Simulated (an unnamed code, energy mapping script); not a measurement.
# CrI2 in a distorted CdI2 structure: exchange couplings from total energies, part 2 of 2

Wanted: the magnetic order of CrI2 in a distorted CdI2 structure, its couplings and an estimate of its ordering temperature, by PBE+U (3.5 eV).

PBE with U = 3.5 eV on Cr d, ortho-atomic projectors; plane waves, U on orthogonalised atomic orbitals unless named otherwise, collinear spin, no spin–orbit coupling.

So far. Step 4 (Run 1 (parallel; cell A, 6 atoms)): The run ends ferromagnetic.

## Step 5: Order 2: compensated +−, cell A of 6 atoms

This order reverses 2 of the 4 neighbours at 4.05 Å and 2 of the 2 neighbours at 4.22 Å, counted for an average magnetic atom.

input.yaml reads:

```yaml
crystal:
  lattice:
    - [4.050920958, -0.096700841, 0.050933383]
    - [-0.167589208, 7.209856341, 0.050933383]
    - [-1.857625668, -3.508056338, 6.58134481]
  atoms:
    - { symbol: Cr, position: [0.0, 0.0, 0.0], spin: 3.0 }
    - { symbol: Cr, position: [0.5, 0.5, 0.0], spin: -3.0 }
    - { symbol: I, position: [0.135866631, 0.461054022, 0.247295435] }
    - { symbol: I, position: [0.635866631, 0.961054022, 0.247295435] }
    - { symbol: I, position: [0.864133369, 0.538945978, 0.752704565] }
    - { symbol: I, position: [0.364133369, 0.038945978, 0.752704565] }
magnetization:
  spin_polarized: true
kpoints:
  mp_grid: { grid: [5, 3, 3] }
hamiltonian:
  xc: pbe
  hubbard:
    sites:
      - { species: Cr, l: d, u_eff: 3.5 }
      - { site: 0, l: d, u_eff: 3.5, starting_ns: [{ spin: up, occupation_matrix: cr1_major }, { spin: down, occupation_matrix: cr1_minor }] }
      - { site: 1, l: d, u_eff: 3.5, starting_ns: [{ spin: up, occupation_matrix: cr1_minor }, { spin: down, occupation_matrix: cr1_major }] }
    projectors: ortho-atomic
    occupation_matrices:
      cr1_major:
        matrix:
          - [0.994, -0.008, -0.005, -0.004, -0.006]
          - [-0.008, 0.706, -0.165, -0.11, -0.194]
          - [-0.005, -0.165, 0.896, -0.067, -0.11]
          - [-0.004, -0.11, -0.067, 0.95, -0.074]
          - [-0.006, -0.194, -0.11, -0.074, 0.864]
      cr1_minor:
        matrix:
          - [0.027, 0.005, 0.003, -0.001, -0.002]
          - [0.005, 0.096, 0.018, 0.013, 0.05]
          - [0.003, 0.018, 0.076, 0.034, 0.013]
          - [-0.001, 0.013, 0.034, 0.054, 0.006]
          - [-0.002, 0.05, 0.013, 0.006, 0.061]
scf:
  occupations: { method: fermi_dirac, width: 0.05 }
output:
  eigenvalues: true
  write_density: true
  write_potential: true
  elf: true
  volumetric_format: npy
```

Started as:

```sh
> dft run input.yaml --threads 4 --pin off --max-ram 8192MiB --backend cpu --events-out ev --progress --plain --runs-dir out
```

Numbers of over 12 decimals in the logs are rounded to 6 here.

The log of the run:

```text
[...]
Crystal: 6 atoms, lattice volume = 193.557 Å³
Basis set: ecut = 420 eV, 3779 PW (Γ)
Bands: 62, of which v1, the nominal top of the filled ones, is band 48 counted from 1 (47 counted from 0)
Symmetry: 2 space group operations
[...]
k-points: 23 of 45
[...]
Starting moments: Σ|m| = 6 μB on 2 of 6 sites
Starting magnetic order: antiferromagnet; a translation exchanges its spin sublattices: spin-degenerate at every k-point
[...]
SCF iter   1: F=—  HF=-36806.268962 eV  |F-HF|=—  |Δ(HF+E_count)|=         —  Δρ=3.42e-2 (↑3.42e-2 ↓3.42e-2)  dr2=5.99e0  dr2_m=1.48e0  M=0.000 μB ∫|m|=8.594 μB  β_m=1.00  ethr=3.10e-3  ⟨swp⟩=6.1  Hψ=5449  notcnv=0  defer=55
[...]
SCF iter  13: F=-36806.409668 eV  HF=-36806.409668 eV  |F-HF|=1.63e-8  |Δ(HF+E_count)|=   2.94e-7  Δρ=1.25e-6 (↑1.25e-6 ↓1.25e-6)  dr2=8.93e-9  dr2_m=1.10e-9  M=0.000 μB ∫|m|=8.750 μB  ethr=1.04e-10  ⟨swp⟩=12.9  Hψ=6295  notcnv=0
SCF 1 converged in 13 iterations: F = -36806.409668 eV  dr2 = 8.93e-9
[...]
SCF converged after 13 iterations
Magnetization: 0.0000 μB (48.0000 up, 48.0000 down)
Absolute magnetization: 8.7515 μB (∫|ρ↑−ρ↓|, with the PAW one-centre terms)
[...]
Per-site moments (μB) at R_I (Å): [(3.746919, 1.132566), (-3.746919, 1.132566), (0.049406, 1.132566), (-0.049406, 1.132566), (0.049406, 1.132566), (-0.049406, 1.132566)]
Free energy (F): -36806.409668 eV
[...]
Internal energy: -36806.409241 eV  (E = F + TS)
E sigma→0 (E₀):  -36806.409455 eV
Entropy (-TS):   -0.000427 eV (-0.071 meV/atom)
Fermi energy:    7.556709 eV
[...]
--- Specified on-site occupations, and those of the state reported ---
  electrons in the specified blocks: 9.4480 specified, 9.4408 found
[...]
--- Band table (eV; the first three rows and the last of 46) ---
  k-point 0 ↑: bands = [... 44 lower, 6.3209, 6.4320, 6.5840, 7.1797, 8.2956, 10.4775, 10.6669, 10.7926, ... 10 higher]
  k-point 1 ↑: bands = [... 44 lower, 5.8410, 6.2713, 6.3075, 7.2677, 8.3900, 10.5445, 10.8368, 10.9446, ... 10 higher]
  k-point 2 ↑: bands = [... 44 lower, 6.0024, 6.1245, 6.3871, 6.8020, 8.2075, 10.6124, 10.7428, 11.0153, ... 10 higher]
  k-point 22 ↓: bands = [... 44 lower, 5.3852, 5.6728, 5.8033, 7.0853, 8.3531, 10.5609, 11.0098, 11.1694, ... 10 higher]
Occupation matrices written to <dir>
```

Wall time 8.8 s (4 threads of Arm Neoverse V1, shared host); peak memory 0.87 GiB.

Spin moment in the sphere by atom:

```tsv
atom	spin moment in the sphere (μB)
Cr1	3.75
Cr2	-3.75
I3	0.05
I4	-0.05
I5	0.05
I6	-0.05
```

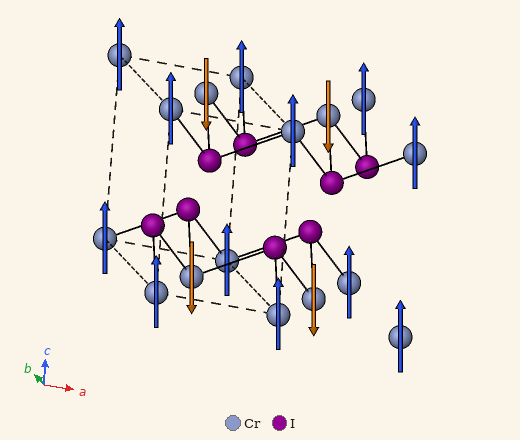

Spin moment in the sphere as arrows, the longest 3.75 μB. Up and down stand for the sign. Arrows give size and sign along the axis of quantisation, drawn up and down the page. The two directions have two colours. Bonds to atoms that aren't drawn are left out. 2×1×1 cells are drawn. Some periodic images of atoms are drawn too.

The run ends antiferromagnetic, 15.14 meV a magnetic atom above the parallel order of its cell.

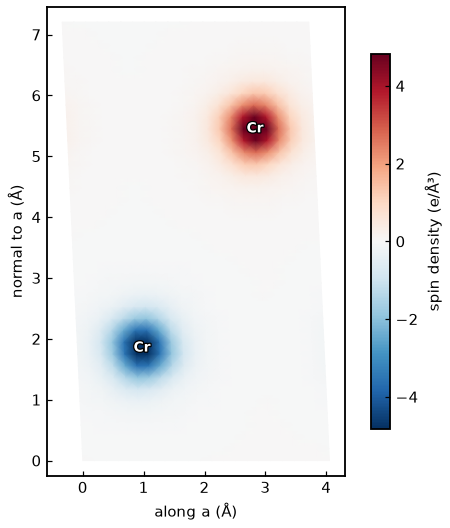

Spin density in the ab plane at fractional z = 0.000, with atoms of Cr within 0.2 Å of it. The map starts off the cell's origin, so that atoms lie inside it.

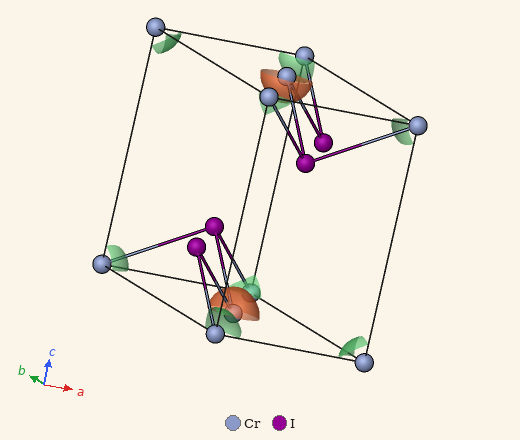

Surfaces of spin density = ±0.96 e/Å³, which hold about 50 % of the integral of its size. The two colours are the two signs. Bonds to atoms that aren't drawn are left out.

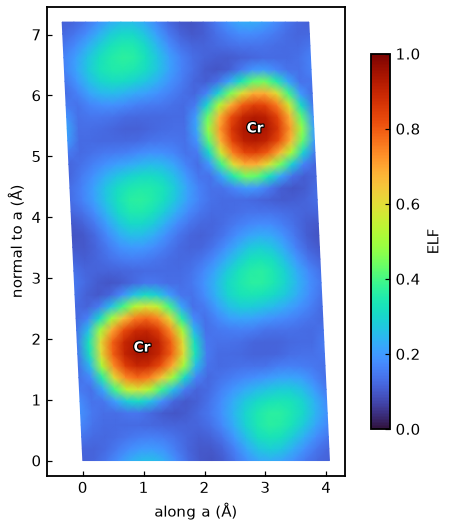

ELF in the ab plane at fractional z = 0.000, with atoms of Cr within 0.2 Å of it. It is the smooth field of the valence electrons, not physical close to the nuclei. The map starts off the cell's origin, so that atoms lie inside it.

## Step 6: Run 3 (parallel; cell B, 6 atoms)

A new cell needs its own zero of energy.

This run holds the same structure in another cell (a 4.052 → 4.218 Å, b 7.212 → 6.920 Å, α 116.4 → 115.1°, β 102.7 → 105.9°, γ 92.7 → 90.0°).

input.yaml reads:

```yaml
crystal:
  lattice:
    - [2.109255083, -3.653278591, 0.0]
    - [5.992586833, 3.459876909, 0.101866766]
    - [-3.966880751, 0.145222253, 6.58134481]
  atoms:
    - { symbol: Cr, position: [0.0, 0.0, 0.0], spin: 3.0 }
    - { symbol: Cr, position: [0.5, 0.5, 0.0], spin: 3.0 }
    - { symbol: I, position: [0.623647718, 0.298460326, 0.247295435] }
    - { symbol: I, position: [0.123647718, 0.798460326, 0.247295435] }
    - { symbol: I, position: [0.376352282, 0.701539674, 0.752704565] }
    - { symbol: I, position: [0.876352283, 0.201539674, 0.752704565] }
magnetization:
  spin_polarized: true
kpoints:
  mp_grid: { grid: [4, 3, 4] }
hamiltonian:
  xc: pbe
  hubbard:
    sites:
      - { species: Cr, l: d, u_eff: 3.5 }
      - { site: 0, l: d, u_eff: 3.5, starting_ns: [{ spin: up, occupation_matrix: cr1_major }, { spin: down, occupation_matrix: cr1_minor }] }
      - { site: 1, l: d, u_eff: 3.5, starting_ns: [{ spin: up, occupation_matrix: cr1_major }, { spin: down, occupation_matrix: cr1_minor }] }
    projectors: ortho-atomic
    occupation_matrices:
      cr1_major:
        matrix:
          - [0.994, -0.008, -0.005, -0.004, -0.006]
          - [-0.008, 0.706, -0.165, -0.11, -0.194]
          - [-0.005, -0.165, 0.896, -0.067, -0.11]
          - [-0.004, -0.11, -0.067, 0.95, -0.074]
          - [-0.006, -0.194, -0.11, -0.074, 0.864]
      cr1_minor:
        matrix:
          - [0.027, 0.005, 0.003, -0.001, -0.002]
          - [0.005, 0.096, 0.018, 0.013, 0.05]
          - [0.003, 0.018, 0.076, 0.034, 0.013]
          - [-0.001, 0.013, 0.034, 0.054, 0.006]
          - [-0.002, 0.05, 0.013, 0.006, 0.061]
scf:
  occupations: { method: fermi_dirac, width: 0.05 }
output:
  eigenvalues: true
```

The log of the run:

```text
[...]
k-point 0 ↑: bands = [... 44 lower, 5.1409, 5.2122, 5.2333, 6.3416, 6.4452, 6.6038, 7.0637, 7.3930, ... 10 higher]
  k-point 1 ↑: bands = [... 44 lower, 4.9131, 5.1853, 5.3943, 5.8791, 6.3279, 6.3572, 7.2460, 7.4932, ... 10 higher]
  k-point 2 ↑: bands = [... 44 lower, 4.7933, 4.9087, 5.3807, 5.4049, 6.2483, 6.2813, 7.4230, 7.5817, ... 10 higher]
  k-point 25 ↓: bands = [... 44 lower, 10.5168, 10.5286, 10.8269, 10.8350, 11.3791, 11.5749, 11.7121, 11.8643, ... 10 higher]
Occupation matrices written to <dir>
[key lines of the parts left out:]
SCF converged after 15 iterations
Magnetization: 8.0000 μB (52.0000 up, 44.0000 down)
Free energy (F): -36806.425948 eV
Fermi energy:    7.647395 eV
```

It took 17 s on 4 threads; peak memory 0.93 GiB.

The run ends ferromagnetic. For each magnetic atom its energy differs from the parallel run of the first cell by 7.53 meV, an error that one common reference would have brought in.

## Step 7: Compensated +− start in cell B (6 atoms)

This order reverses 4 of the 4 neighbours at 4.05 Å and 0 of the 2 neighbours at 4.22 Å, counted for an average magnetic atom.

input.yaml, as its differences from that of step 6:

```diff
@@ -7,3 +7,3 @@
     - { symbol: Cr, position: [0.0, 0.0, 0.0], spin: 3.0 }
-    - { symbol: Cr, position: [0.5, 0.5, 0.0], spin: 3.0 }
+    - { symbol: Cr, position: [0.5, 0.5, 0.0], spin: -3.0 }
     - { symbol: I, position: [0.623647718, 0.298460326, 0.247295435] }
@@ -22,3 +22,3 @@
       - { site: 0, l: d, u_eff: 3.5, starting_ns: [{ spin: up, occupation_matrix: cr1_major }, { spin: down, occupation_matrix: cr1_minor }] }
-      - { site: 1, l: d, u_eff: 3.5, starting_ns: [{ spin: up, occupation_matrix: cr1_major }, { spin: down, occupation_matrix: cr1_minor }] }
+      - { site: 1, l: d, u_eff: 3.5, starting_ns: [{ spin: up, occupation_matrix: cr1_minor }, { spin: down, occupation_matrix: cr1_major }] }
     projectors: ortho-atomic
```

The log of the run:

```text
[...]
Crystal: 6 atoms, lattice volume = 193.557 Å³
Basis set: ecut = 420 eV, 3783 PW (Γ)
Bands: 62, of which v1, the nominal top of the filled ones, is band 48 counted from 1 (47 counted from 0)
Symmetry: 2 space group operations
k-points: 26 of 48
[...]
Starting moments: Σ|m| = 6 μB on 2 of 6 sites
[...]
k-point 1 ↑: bands = [... 44 lower, 5.9500, 6.3138, 6.3478, 7.1523, 8.4258, 10.4022, 10.7476, 11.2377, ... 10 higher]
  k-point 2 ↑: bands = [... 44 lower, 6.0499, 6.2287, 6.2656, 7.2671, 8.4191, 10.4364, 10.7098, 11.2115, ... 10 higher]
  k-point 25 ↓: bands = [... 44 lower, 5.3873, 5.5585, 5.8429, 6.9562, 8.2366, 10.5827, 10.7761, 11.0834, ... 10 higher]
Occupation matrices written to <dir>
[key lines of the parts left out:]
SCF converged after 13 iterations
Magnetization: 0.0000 μB (48.0000 up, 48.0000 down)
Free energy (F): -36806.435203 eV
Fermi energy:    7.603984 eV
```

Elapsed: 9.6 s, on 4 threads; peak memory 0.9 GiB; 36 s of CPU time.

The run ends antiferromagnetic, 5.20 meV a magnetic atom below the parallel order of its cell.

## Step 8: The fit

Each energy difference is a sum of couplings weighted by the pairs that the order reverses. A few near shells are fitted to the differences by least squares. Energies are those extrapolated to zero occupation width, not the free energies F.

The orders that converged (zero: parallel moments in the same cell):

```tsv
order	atoms	energy (meV a magnetic atom)	moments (μB)	moments kept as typed	opposed neighbours at 4.05, 4.22 Å
parallel in cell A	6	0.00	3.77	yes	0, 0
compensated +− in cell A	6	15.14	3.75	yes	2, 2
parallel in cell B	6	0.00	3.77	yes	0, 0
compensated +− in cell B	6	-5.20	3.75	yes	4, 0
```

Fitted to E = −Σ J e·e over ordered pairs of unit vectors (J > 0 favours parallel moments):

```tsv
pair	distance (Å)	neighbours	J (meV)
Cr–Cr	4.05	4	-0.650
Cr–Cr	4.22	2	4.43
```

These orders cannot tell some unfitted shells from fitted ones: the value at 4.05 Å holds J(4.05) + 0.5 J(6.63) + J(7.21) and the value at 4.22 Å holds J(4.22) + 0.5 J(6.63) + J(6.92); other unfitted shells add to the values wholly or in part. No temperature is drawn.

Limits of this fit: the parallel runs differ by 7.5 meV between cells, so mesh or basis is not converged.

## Step 9: Outcome

```yaml
lowest_order_tried: compensated +− in cell B
largest_fitted_value_a_combination_of_shells_cr_cr_at_4p22_a: 4.43 meV
```

Of the orders tried, CrI2 in a distorted CdI2 structure prefers the order “compensated +− in cell B” under PBE+U (3.5 eV), with 4 of 4 neighbours at 4.05 Å and 0 of 2 neighbours at 4.22 Å opposed. How the layers stack magnetically is not fixed by these couplings. Orders that were not tried, spirals among them, may lie lower. The largest fitted value is 4.4 meV, at 4.22 Å. It is a combination of shells that these orders cannot split, so neither its size nor its sign can be laid on that pair alone. The orders also reverse pairs at 6.63, 6.92 and 7.21 Å, which are not fitted, so the fitted values hold their part too. No fitted order reverses the pairs at 8.10 Å, so their coupling is unknown and is set to zero in the model. 2 energy differences fix 2 couplings with none to spare, so the fit tests nothing. In the fitted orders moments change by up to 0.70 % against the parallel run of the same cell, so their size stays put. With a near shell that the orders cannot separate, no temperature is given. The fit is in doubt: the parallel runs differ by 7.5 meV between cells, so mesh or basis is not converged. The couplings are then rough, the small ones most of all. The program narrowed the symmetry for the carried occupation matrices. Where that marks an ordered orbital filling, bonds of one length need not share one coupling; each fitted J is a mean over the bonds that the orders reverse. The cell was built from a prototype and relaxed; a distortion that needs a larger cell, or another structure that the compound may prefer, is not captured.

[Logs and program files are shortened in this print: banners, set-up blocks, solver, clock and traceback lines can be left out without a mark of their own.]

[Logs are printed without paths, hosts, clocks, repeated set-up lines and the standing remarks that a program may print on its own settings, such as how far it seeks lower states.]

[Hosts, paths, dates, database ids (printed as entryN), source tags and the programs' standing remarks are cut or masked in the printed files.]

[Where a cell is said to come from a database of computed structures, the database is the Materials Project.]
